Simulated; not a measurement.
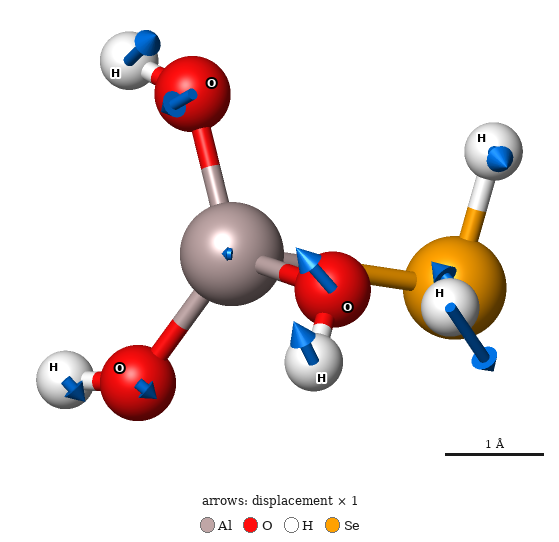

A relaxation of AlH5SeO3 (started from a transition state, displaced along its imaginary mode). The starting structure is drawn; blue arrows show the displacements, at their true length. The two geometries are superimposed by the best rigid fit.

A ball-and-stick model, seen at a tilt.

Theory: RKS PBE0-D4/def2-TZVP. Set-up: force threshold 0.005 eV/Å; at most 200 steps.

Atoms of which element are displaced furthest, and by how much?

Answer. Hydrogen: up to 1.15 Å, against 0.61 Å for oxygen.

What did the optimiser do to the structure, and how much energy did it gain?

Answer. The atom that moves furthest after the best rigid fit is an H atom (1.15 Å). Largest moves by element: H 1.15 Å, O 0.61 Å, Se 0.41 Å, Al 0.11 Å. Some distances before and after: H–Se 1.339 → 1.468 Å, Al–Se 2.710 → 2.675 Å, H–O 0.943 → 0.955 Å. Bond angles that change, for instance: Al–Se–H 58.4° → 95.7°, O–Al–Se 82.0° → 100.0°, O–Al–Se 104.6° → 95.4°. Groups turn about Al–O by about 155°, Al–Se by about 45°. Over 24 accepted moves (32 points after the start) the energy falls by 12.7 kcal/mol. Largest force component: 4.2 eV/Å at the start, 0.0022 eV/Å at the end. The line search rejected the trial steps at points 3, 9, 14, 19, 22, 26, 28, 30 of the run.

Run time: the PBE0-D4/def2-TZVP run behind this (10 atoms in its input) took 69 s of wall time on 8 threads of Arm Neoverse V2. Launch command: `dft run in.yaml --threads 8 --pin off --events-out ev --progress --plain --max-ram 19148MiB`. The host was shared, so the time is rough. The program was a development build.
